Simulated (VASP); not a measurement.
# Al(110)-(2x1)-Sn surface alloy in VASP, part 2 of 3

Aim: model Al(110)-(2x1)-Sn surface alloy by a slab and find how far its highest filled level lies below the vacuum.

VASP 6.6.1; LDA; plane waves and PAW (Al, Sn).

So far. Step 2 (Surface relaxation): The run ended after 13 ionic steps, 0.243 eV below its first step, once the forces on the free atoms met EDIFFG = -0.03.

**3. Vacuum level and density of states**

A static run writes the electrostatic potential without exchange and correlation (LVHAR), which is flat in the vacuum and gives the level to count from. The dipole correction cancels the field that unlike faces would set up across the vacuum.

Input file INCAR:

```
SYSTEM = Al9Sn
PREC = Normal
ENCUT = 300
EDIFF = 1E-06
NELM = 120
ISMEAR = -1
SIGMA = 0.1
LREAL = .FALSE.
ALGO = Fast
GGA = CA
NBANDS = 39
LORBIT = 11
LWAVE = .TRUE.
LCHARG = .TRUE.
IDIPOL = 3
LDIPOL = .TRUE.
DIPOL = 0.5 0.5 0.49
LVHAR = .TRUE.
LVACPOTAV = .TRUE.
LELF = .TRUE.
NEDOS = 1500
```

Input file POSCAR:

```
Al9Sn
1.0
    4.0500000000      0.0000000000      0.0000000000
    0.0000000000      5.7275649276      0.0000000000
    0.0000000000      0.0000000000     23.3155649276
Al Sn
9 1
Direct
    0.0000000000      0.0000000000      0.3703003166
    0.0000000000      0.5000000000      0.3748871073
    0.5000000000      0.2474456446      0.4282161536
    0.5000000000      0.7525543554      0.4282161536
    0.0000000000      0.0000000000      0.4864285563
    0.0000000000      0.5000000000      0.4923703578
    0.5000000000      0.2463005886      0.5478273257
    0.5000000000      0.7536994114      0.5478273257
    0.0000000000      0.0000000000      0.6027476612
    0.0000000000      0.5000000000      0.6203022242
```

Input file KPOINTS:

```
Automatic mesh
0
Gamma
7 5 1
0 0 0
```

The projector-augmented-wave data sets are Al and Sn (LDA family, release 64).

Command:

```bash
mpirun -np 4 vasp_std
```

Output:

```text
[banner, memory and clock lines left out]
running    4 mpi-ranks, on    1 nodes
 distrk:  each k-point on    4 cores,    1 groups
 distr:  one band on    1 cores,    4 groups

 POSCAR found type information on POSCAR AlSn
 POSCAR found :  2 types and      10 ions
 LDA part: xc-table for (Slater(with rela. corr.)+CA(PZ))
 , standard interpolation
|                                                                             |
|           W    W    AA    RRRRR   N    N  II  N    N   GGGG   !!!           |
|           W    W   A  A   R    R  NN   N  II  NN   N  G    G  !!!           |
|           W    W  A    A  R    R  N N  N  II  N N  N  G       !!!           |
|           W WW W  AAAAAA  RRRRR   N  N N  II  N  N N  G  GGG   !            |
|           WW  WW  A    A  R   R   N   NN  II  N   NN  G    G                |
|           W    W  A    A  R    R  N    N  II  N    N   GGGG   !!!           |
|                                                                             |
|     The number of bands has been changed from the values supplied in        |
|     The orbitals not found in the WAVECAR file will be initialized with     |
|     random numbers, which is usually adequate. For correlated               |
|     calculations, however, you should redo the groundstate calculation.     |
|     I found NBANDS = 39. Now, NBANDS = 40.                                  |
|                                                                             |

 POSCAR, INCAR and KPOINTS ok, starting setup
 FFT: planning ... GRIDC
 FFT: planning ... GRID_SOFT
 FFT: planning ... GRID
 WAVECAR not read
 entering main loop
       N       E                     dE             d eps       ncg     rms          rms(c)
DAV:   1     0.576091307650E+02    0.57609E+02   -0.63470E+03   960   0.346E+02
DAV:   2    -0.359151264100E+02   -0.93524E+02   -0.87231E+02  1320   0.865E+01
DAV:   3    -0.411941283298E+02   -0.52790E+01   -0.50634E+01  1200   0.189E+01
DAV:   4    -0.413868380110E+02   -0.19271E+00   -0.19251E+00  1376   0.433E+00
DAV:   5    -0.413930066798E+02   -0.61687E-02   -0.61683E-02  1368   0.733E-01    0.539E+00
RMM:   6    -0.395971168667E+02    0.17959E+01   -0.41586E-01  1070   0.108E+00    0.301E+00
RMM:   7    -0.398476494106E+02   -0.25053E+00   -0.12457E-01  1227   0.761E-01    0.235E+00
RMM:   8    -0.392560553762E+02    0.59159E+00   -0.51785E-02  1252   0.494E-01    0.117E+00
RMM:   9    -0.391706673805E+02    0.85388E-01   -0.38934E-02  1233   0.452E-01    0.322E-01
RMM:  10    -0.391647668222E+02    0.59006E-02   -0.75449E-03  1304   0.250E-01    0.138E-01
RMM:  11    -0.391650377731E+02   -0.27095E-03   -0.26086E-03  1287   0.149E-01    0.628E-02
RMM:  12    -0.391665934630E+02   -0.15557E-02   -0.16999E-03  1278   0.990E-02    0.308E-02
RMM:  13    -0.391681307212E+02   -0.15373E-02   -0.55288E-04  1317   0.586E-02    0.163E-02
RMM:  14    -0.391690101269E+02   -0.87941E-03   -0.17251E-04  1357   0.328E-02    0.106E-02
RMM:  15    -0.391695910680E+02   -0.58094E-03   -0.64518E-05  1305   0.183E-02    0.431E-03
RMM:  16    -0.391697776220E+02   -0.18655E-03   -0.26321E-05  1284   0.119E-02    0.541E-03
RMM:  17    -0.391698246900E+02   -0.47068E-04   -0.67839E-06  1193   0.649E-03    0.377E-03
RMM:  18    -0.391698507184E+02   -0.26028E-04   -0.22226E-06  1130   0.372E-03    0.172E-03
RMM:  19    -0.391698617201E+02   -0.11002E-04   -0.16496E-06  1140   0.267E-03    0.874E-04
RMM:  20    -0.391698732421E+02   -0.11522E-04   -0.44228E-07  1057   0.180E-03    0.832E-04
RMM:  21    -0.391698791169E+02   -0.58747E-05   -0.37806E-07  1071   0.135E-03    0.552E-04
RMM:  22    -0.391698816434E+02   -0.25266E-05   -0.11333E-07   932   0.981E-04    0.245E-04
RMM:  23    -0.391698837497E+02   -0.21063E-05   -0.88126E-08   954   0.807E-04    0.133E-04
RMM:  24    -0.391698839508E+02   -0.20101E-06   -0.12761E-08   755   0.631E-04
|                                                                             |
|           W    W    AA    RRRRR   N    N  II  N    N   GGGG   !!!           |
|           W    W   A  A   R    R  NN   N  II  NN   N  G    G  !!!           |
|           W    W  A    A  R    R  N N  N  II  N N  N  G       !!!           |
|           W WW W  AAAAAA  RRRRR   N  N N  II  N  N N  G  GGG   !            |
|           WW  WW  A    A  R   R   N   NN  II  N   NN  G    G                |
|           W    W  A    A  R    R  N    N  II  N    N   GGGG   !!!           |
|                                                                             |
|     Did not find any points to average over, which means that no vacuum     |
|     field-free region was found. Please increase the size of  your cell     |
|     in the dimension of the dipole correction to obtain accurate            |
|     workfunction values.                                                    |
|                                                                             |

   1 F= -.39169884E+02 E0= -.39089123E+02  d E =-.161522E+00
 writing wavefunctions
```

Wall time 41 s (4 MPI ranks of Intel Xeon Platinum 8259CL at 2.50GHz (Skylake/Cascade Lake), shared host); peak memory 0.62 GiB.

Parts of OUTCAR (step 3):

```text
The static configuration has the point symmetry C_2v.

 Found     12 irreducible k-points:

   k-points           NKPTS =     12   k-points in BZ     NKDIM =     12   number of bands    NBANDS=     40

   NELECT =      31.0000    total number of electrons

 dipolmoment           0.000000      0.000000      0.001253 electrons x Angstroem

 E-fermi :  -0.3711

 k-point     1 :       0.0000    0.0000    0.0000
  band No.  band energies     occupation
    ...
     10      -2.8407      2.00000
     11      -2.3230      2.00000
     12      -1.6195      1.99999
     13      -1.4380      1.99995
     14      -1.3906      1.99993
     15      -0.0408      0.07096
     16       0.2653      0.00344
     17       0.8201      0.00001
     18       0.9771      0.00000
     19       1.1511      0.00000
    ...

 k-point     2 :       0.1429    0.0000    0.0000
  band No.  band energies     occupation
    ...
     11      -2.6983      2.00000
     12      -2.1800      2.00000
     13      -1.3810      1.99992
     14      -0.5691      1.75737
     15      -0.3501      0.89527
     16      -0.1939      0.29056
     17       0.1204      0.01457
     18       0.3929      0.00096
     19       0.8355      0.00001
     20       0.9306      0.00000
    ...

  Total       -3.3851044     -3.3012638     -0.1639519      0.0000000      0.0000000      0.0000000
  in kB      -10.0279384     -9.7795715     -0.4856865      0.0000000      0.0000000      0.0000000
  external PRESSURE =      -6.7643988 kB  Pullay stress =       0.0000000 kB

 POSITION                                       TOTAL-FORCE (eV/Angst)
 -----------------------------------------------------------------------------------
      0.00000      0.00000      8.63376         0.000000      0.000000      0.012909
      0.00000      2.86378      8.74070         0.000000      0.000000     -0.004823
      2.02500      1.41726      9.98410         0.000000      0.010783     -0.004620
      2.02500      4.31030      9.98410         0.000000     -0.010783     -0.004620
      0.00000      0.00000     11.34136         0.000000      0.000000      0.021138
      0.00000      2.86378     11.47989         0.000000      0.000000     -0.013648
      2.02500      1.41070     12.77290         0.000000     -0.009072      0.000624
      2.02500      4.31686     12.77290        -0.000000      0.009072      0.000624
      0.00000      0.00000     14.05340         0.000000      0.000000     -0.005085
      0.00000      2.86378     14.46270         0.000000      0.000000     -0.002500
 -----------------------------------------------------------------------------------
    total drift:                               -0.000000     -0.000000      0.000672

  FREE ENERGIE OF THE ION-ELECTRON SYSTEM (eV)
  ---------------------------------------------------
  free  energy   TOTEN  =       -39.1698839508 eV

  energy  without entropy=      -39.0083619009  energy(sigma->0) =      -39.08912293

 vacuum level on the upper side and lower side of the slab         3.836         3.826

 total charge
# of ion       s       p       d       tot
------------------------------------------
    1        0.487   0.306   0.000   0.793
    2        0.487   0.309   0.000   0.796
    3        0.443   0.349   0.000   0.792
    4        0.443   0.349   0.000   0.792
    5        0.444   0.371   0.000   0.815
    6        0.443   0.354   0.000   0.797
    7        0.445   0.352   0.000   0.797
    8        0.445   0.352   0.000   0.797
    9        0.496   0.309   0.000   0.806
   10        1.513   1.476   0.112   3.101
--------------------------------------------------
tot          5.647   4.525   0.112  10.285

[... 6 parts as in an earlier step ...]

[... 6 further parts left out ...]
```

Numbers from this step:

| Quantity | Value |
| --- | --- |
| electronic cycles | 24 |
| Fermi energy | -0.3711 eV |
| DOS at the Fermi level | 4.919 states/eV/cell |
| dipole moment | 0, 0, 0.001253 e·Å |
| vacuum levels | 3.836, 3.826 eV |
| work functions of the upper and lower face | 4.207, 4.197 eV |

The density of states has structure finer than the step of the table below, so its rows give means over 2 eV, whole bins alone (the curve runs from -11.9 to 7.95 eV). Peaks (eV: height): total -2.2: 5.07, 0.5: 6.11, 1.7: 6.17, 5.2: 10.1; Al s -6.0: 0.764, -4.8: 0.627, -3.8: 0.506, 0.4: 0.494; Al p 1.7: 0.880, 3.7: 0.943, 5.2: 1.13, 6.4: 1.14; Sn s -9.2: 0.405, -8.6: 0.449, -8.0: 0.364, -6.8: 0.314; Sn p -2.3: 0.432, 0.1: 0.438, 2.7: 0.387, 3.2: 0.361.

Means over bins of 0.071 eV. Table of density of states by energy, zero at the Fermi level; means over each step; values in states/eV/cell:

```
energy (eV)  total   Al s    Al p    Sn s    Sn p
        -10   1.22  0.253  0.0314   0.148  0.0156
         -8   2.00  0.355   0.107   0.253  0.0280
         -6   2.62  0.456   0.193   0.185  0.0610
         -4   3.48  0.489   0.357  0.0909   0.187
         -2   4.22  0.345   0.586  0.0574   0.305
          0   4.78  0.412   0.603  0.0452   0.324
          2   5.17  0.357   0.686  0.0290   0.309
          4   7.11  0.355   0.857  0.0325   0.276
          6   8.17  0.274   0.988  0.0285   0.188
```

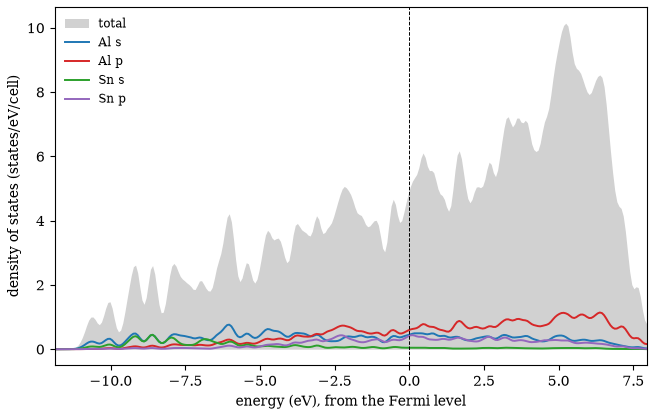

Density of states, plotted against energy.

The planar average of the electrostatic potential oscillates, so the rows of the table below give means over windows of 1.4 Å about each position, cut where the curve ends. Its maxima inside the range that stand out by 2 % of the span (Å: eV): 9.3: -6.56, 10.7: -5.04, 12.1: -5.85, 13.4: -5.90. Its minima: 8.7: -10.2, 9.9: -10.6, 11.4: -10.4, 12.8: -10.6, 14.1: -9.23.

Zero at the Fermi level. The planar average of the electrostatic potential by height; means over each step:

```
height (Å)  planar average of the electrostatic potential (eV)
      0.70                                                4.20
      2.10                                                4.20
      3.50                                                4.20
      4.90                                                4.19
      6.30                                                4.04
      7.70                                               0.220
      9.10                                               -8.53
     10.50                                               -7.92
     11.90                                               -8.32
     13.30                                               -8.23
     14.70                                               -4.84
     16.10                                                3.41
     17.50                                                4.18
     18.90                                                4.21
     20.30                                                4.21
     21.70                                                4.21
     23.10                                                4.21
```

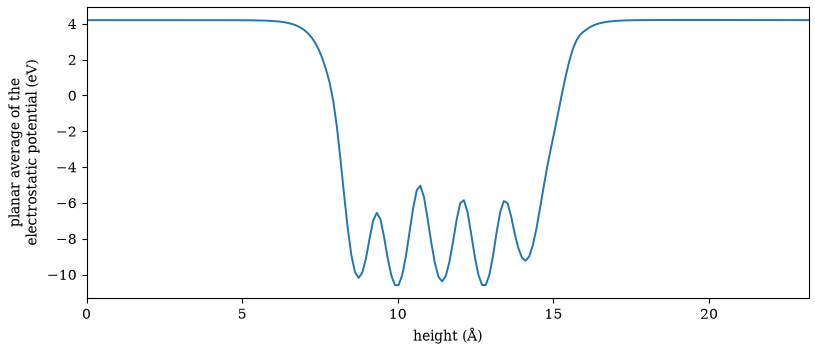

Planar average of the electrostatic potential, plotted against height.

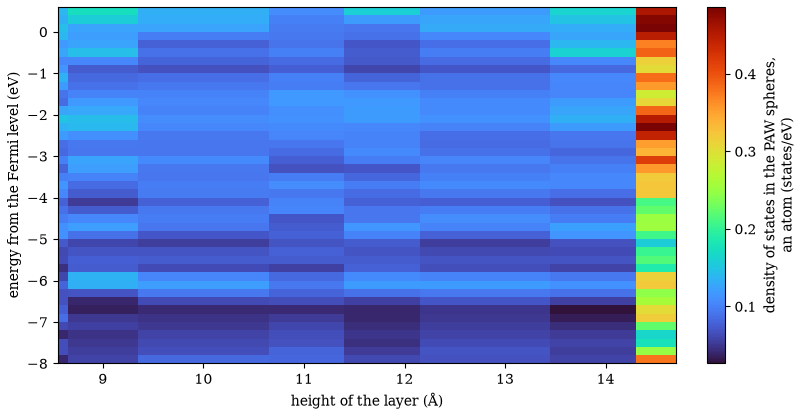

Density of states in the PAW spheres, an atom over height of the layer and energy from the Fermi level.

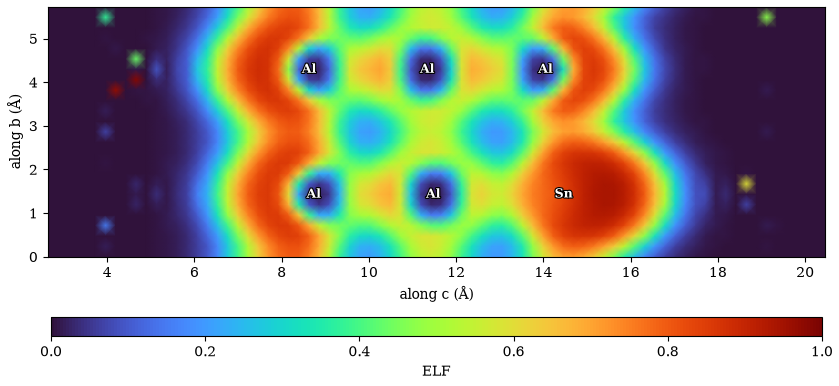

ELF in the cb plane at fractional x = 0.000, with atoms of Al and Sn within 0.2 Å of it. It is the smooth field of the valence electrons, not physical close to the nuclei. The map starts off the cell's origin, so that atoms lie inside it. The far vacuum is left out of the map.

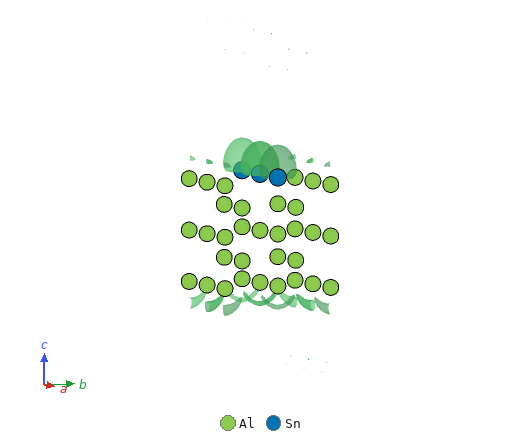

Surface of ELF = 0.85. 2×1×1 cells are drawn.

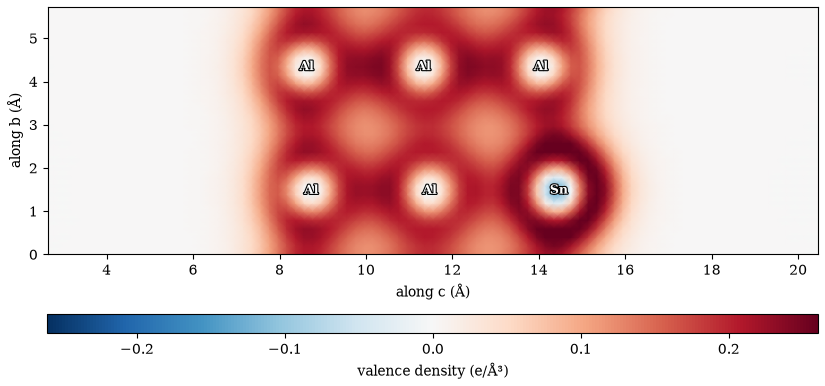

Valence density in the cb plane at fractional x = 0.000, with atoms of Al and Sn within 0.2 Å of it. It is the smooth field of the valence electrons, not physical close to the nuclei. The map starts off the cell's origin, so that atoms lie inside it. The far vacuum is left out of the map.

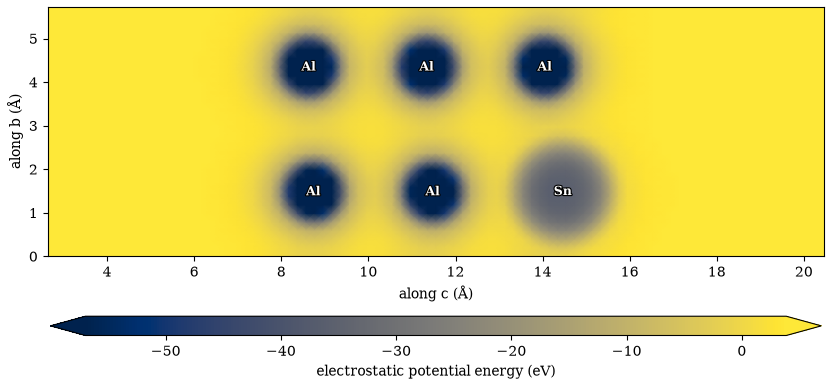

Electrostatic potential energy in the cb plane at fractional x = 0.000, with atoms of Al and Sn within 0.2 Å of it. With pseudopotentials it is smooth inside the atoms' cores, unlike the true potential. The map starts off the cell's origin, so that atoms lie inside it. The far vacuum is left out of the map.

The map of layer states is cut here 0.5 eV above the Fermi level, so it leaves out the states above that.

The vacuum level lies 4.21 eV above the Fermi level at the upper face; both faces agree, as the slab has next to no dipole.

The program found no field-free point at its default tolerance, but its printed level agrees with the flat part of the planar average.

On this mesh the fine structure of the density of states is sampling noise, and high empty states may be cut by the number of bands.

**4. Tunnelling image, filled states within 1 eV**

A partial density over this window, at constant height above the top atom, is the Tersoff-Hamann picture of a tunnelling image.

Input file INCAR:

```
SYSTEM = Al9Sn
PREC = Normal
ENCUT = 300
EDIFF = 1E-05
NELM = 120
ISMEAR = -1
SIGMA = 0.1
LREAL = .FALSE.
ALGO = Fast
GGA = CA
NBANDS = 40
LWAVE = .FALSE.
LCHARG = .FALSE.
ISTART = 1
LPARD = .TRUE.
NBMOD = -3
EINT = -1 0
LSEPB = .FALSE.
LSEPK = .FALSE.
```

POSCAR is that of step 3.

KPOINTS is that of step 3.

The run starts from files that an earlier step left in the folder.

Command:

```bash
mpirun -np 4 vasp_std
```

Output:

```text
[banner, memory and clock lines left out]
running    4 mpi-ranks, on    1 nodes
 distrk:  each k-point on    4 cores,    1 groups
 distr:  one band on    1 cores,    4 groups

 POSCAR found type information on POSCAR AlSn
 POSCAR found :  2 types and      10 ions
 LDA part: xc-table for (Slater(with rela. corr.)+CA(PZ))
 , standard interpolation
 found WAVECAR, reading the header
 POSCAR, INCAR and KPOINTS ok, starting setup
 FFT: planning ... GRIDC
 FFT: planning ... GRID_SOFT
 FFT: planning ... GRID
 reading WAVECAR
 the WAVECAR file was read successfully
Calculating partial charge density.
NDMOD =  -3
Energy range w.r.t. Fermi energy from INCAR:   -1.000   0.000
Efermi =   -0.371
No KPOINTS given: use all of them.

*****************************************************
* Parameters from pardens
*****************************************************

NBMOD is set to  -3
Selected energy range (EINT)   -1.3711  -0.3711
Selected all k-points to calculate charge density.
k-point no.    1; bands inside the range    0

k-point no.    2; bands inside the range    1
  14
k-point no.    3; bands inside the range    2
  16  17
k-point no.    4; bands inside the range    2
  17  18
k-point no.    5; bands inside the range    4
  13  14  15  16
k-point no.    6; bands inside the range    2
  14  15
k-point no.    7; bands inside the range    2
  15  16
k-point no.    8; bands inside the range    1
  16
k-point no.    9; bands inside the range    4
  12  13  14  15
k-point no.   10; bands inside the range    2
  14  15
k-point no.   11; bands inside the range    1
  15
k-point no.   12; bands inside the range    2
  14  15
Finished calculating partial charge density.
VASP will stop now.
```

Wall time 2.4 s (4 MPI ranks).

From OUTCAR (step 4):

```text
The static configuration has the point symmetry C_2v.

 Found     12 irreducible k-points:

   NELECT =      31.0000    total number of electrons

[... 8 parts as in an earlier step ...]
```

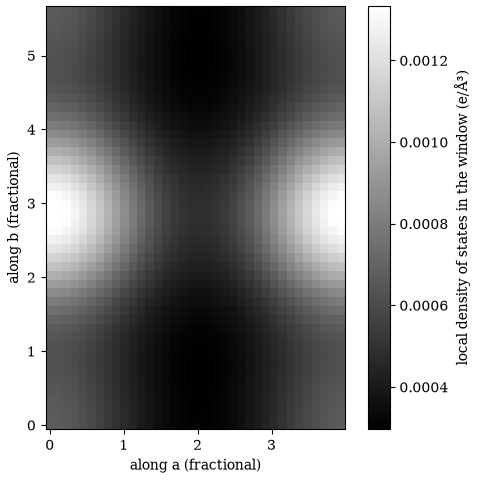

Local density of states in the window along a and b. Constant height, 2.5 Å above the top atom.

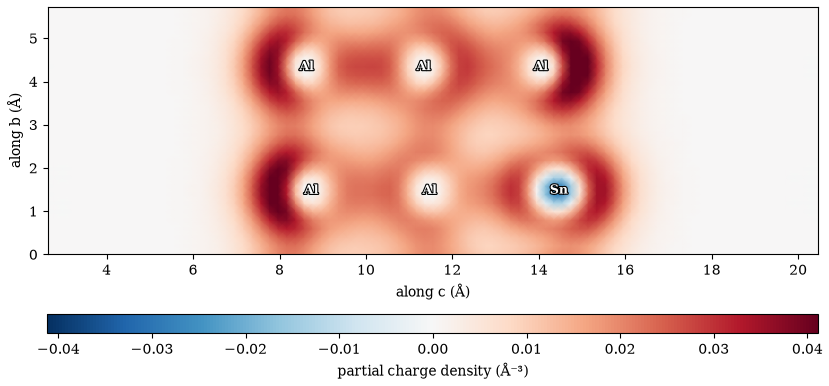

Partial charge density in the cb plane at fractional x = 0.000, with atoms of Al and Sn within 0.2 Å of it. It is the smooth field of the valence electrons, not physical close to the nuclei. The map starts off the cell's origin, so that atoms lie inside it. The far vacuum is left out of the map.

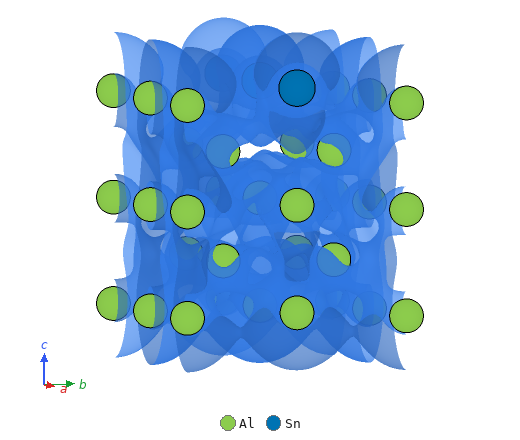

Surfaces of partial charge density = ±0.021 Å⁻³, which hold about 50 % of the integral of its size. The two colours are the two signs. 2×1×1 cells are drawn.

Shared out to the nearest atoms, the partial charge density (by size) has 88 % on Al; its largest share on one atom is 13 % (Al1), and it takes 8 of the 10 atoms to pass 80 %.

Between its 5th and 95th percentile the partial density varies by a factor of 3.7, which sets the contrast of the image.

[end of part 2 of 3]

[Lines on the potential files, build, host, timing and source positions are cut from VASP's logs without a mark.]

[Logs are printed without paths, hosts, clocks, repeated set-up lines and the standing remarks that a program may print on its own settings, such as how far it seeks lower states.]

[Hosts, paths, dates, database ids (printed as entryN), source tags and the programs' standing remarks are cut or masked in the printed files.]

[Runs that stopped without an error message from VASP are left out.]

[In band tables of VASP the shares of atoms and orbitals are scaled to a sum of 1 inside the atoms' spheres.]
